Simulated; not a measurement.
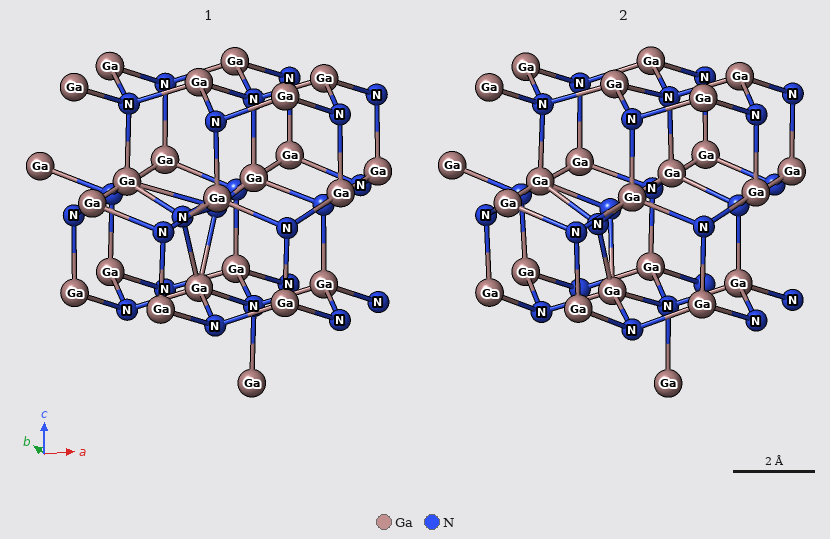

Two geometries of a defect cell of composition Ga₄₈N₄₉ (cell charge −1), drawn at one scale. One is the start of a relaxation, the other its converged end. Style: ball-and-stick. Shown: the atoms within 5.0 Å of the atom that moves most (axes of the cell of the calculation (origin shifted)), slightly off an axis.

Level of theory: DFT, PBEsol, PAW, plane waves. Set-up: plane-wave cutoff 420 eV; k-point mesh 1 × 1 × 1; mesh shifted by (0.25, 0.25, 0.25); no spin polarisation; atoms relaxed in a fixed cell; force threshold 0.03 eV/Å; at most 80 steps.

> Which of the two is the end point?

Structure 2 is the relaxed one. The energy falls by 12.704 eV per cell of the calculation in 7 geometry steps. Largest force component: 46 eV/Å at the start, 0.027 eV/Å at the end. The atom that moves furthest is an N atom (0.56 Å roughly along [−2 1 0]). By element the largest moves are N 0.56 Å, Ga 0.24 Å. The cell stays as it was. Among the contacts that change: Ga–N 1.260 → 1.823 Å, Ga–N 2.318 → 1.907 Å, Ga–N 1.564 → 1.823 Å, Ga–N 1.945 → 2.086 Å. Among the angles between lasting bonds that change: Ga–N–N 82.2° → 61.5°, Ga–N–N 142.0° → 121.9°, Ga–N–Ga 139.6° → 121.2°. The run took 22 s on 1 × NVIDIA H100 80GB HBM3 with 4 threads of AMD EPYC 7R13 Processor, peak memory 1.6 GiB.

Limits of the set-up: the cell is charged, on a uniform background, and energies carry no finite-size correction.
